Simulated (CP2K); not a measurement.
# Propene: C 1s absorption

Propene (C₃H₆) as a free molecule: its C 1s excitations, computed by linear-response time-dependent DFT in CP2K (PBE with 45 % exact exchange, aug-cc-pVDZ basis) at a relaxed geometry; the core level is corrected by the GW2X method. Each line is drawn as a Gaussian of 0.5 eV full width. Dashed lines mark the ionisation thresholds.

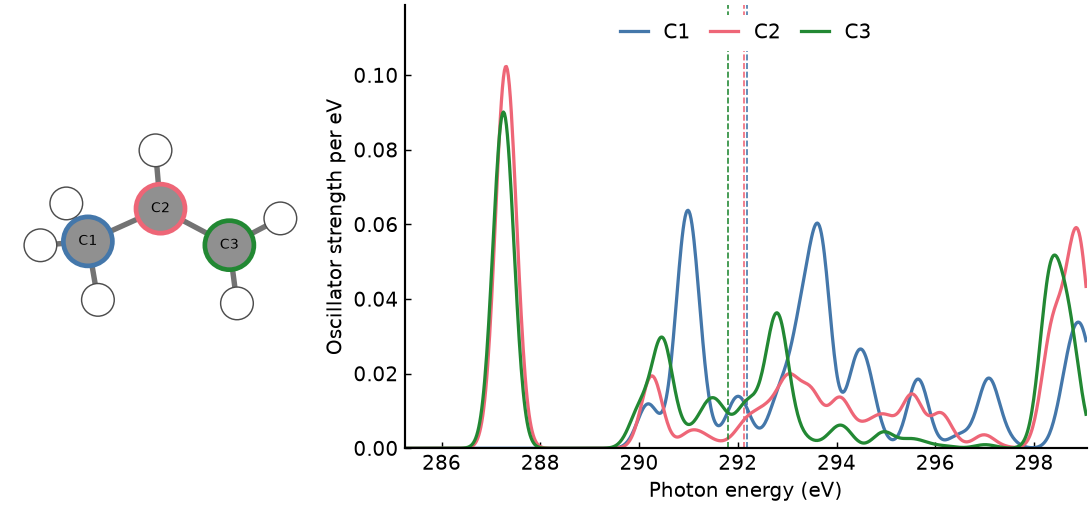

The first maxima lie at 287.3 eV for C3 (bonded to C and two H), 287.3 eV for C2 (bonded to two C and H) and 290.2 eV, a weak one, for C1 (bonded to C and three H). The levels of C2 and C1 are the deepest, with ionisation energies near 292.2 eV, against 291.8 eV for C3. C 1s lines computed in this way lie anywhere from about right to 2.5 eV too high, depending on the molecule; vibrations are left out. Above the threshold the continuum is cut into single lines by the finite basis, so their positions mean little.

Cost of the run (CP2K, core-level spectrum, PBEh(45%), all-electron, C3H6, 9 atoms, basis aug-cc-pVDZ): 17 s of wall time on 2 threads of Arm Neoverse V2, shared host.
